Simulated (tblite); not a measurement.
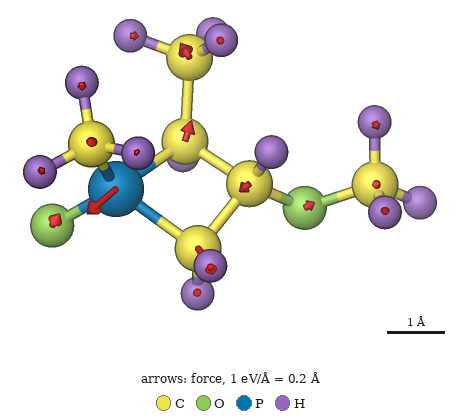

Starting geometry of C6H13O2P with the computed forces as red arrows. A ball-and-stick model, seen at a tilt.

The calculation used GFN2-xTB geometry optimisation, gas phase in tblite. 

### What follows when this structure is relaxed?

It isn't relaxed: the largest force vector, on the P atom, is 4.57 eV/Å. The final displacements have little in common with the starting forces (cosine between the two patterns 0.15). Over 151 geometry steps the energy falls by 1.008 eV. The atom that moves furthest after the best rigid fit is an H atom (1.14 Å). By element the largest moves are H 1.14 Å, O 0.51 Å, C 0.41 Å, P 0.10 Å. Near-neighbour distances that change, for instance: C–P 1.798 → 1.851 Å, C–P 1.815 → 1.861 Å, O–P 1.503 → 1.466 Å, C–H 1.121 → 1.088 Å. Bond angles that change, for instance: P–C–H 109.4° → 119.8°, C–P–O 111.3° → 120.7°, C–P–C 116.4° → 108.2°. Among other motions, torsion angles change about C–O by about 50°, C–P by about 30°, C–C by about 30°.

The GFN2-xTB geometry optimisation behind this (22 atoms in its input) took 1.2 s of wall time on one thread of Intel Xeon Platinum 8488C, with a peak memory of 0.18 GiB. The host was shared with other jobs, which can slow a run.
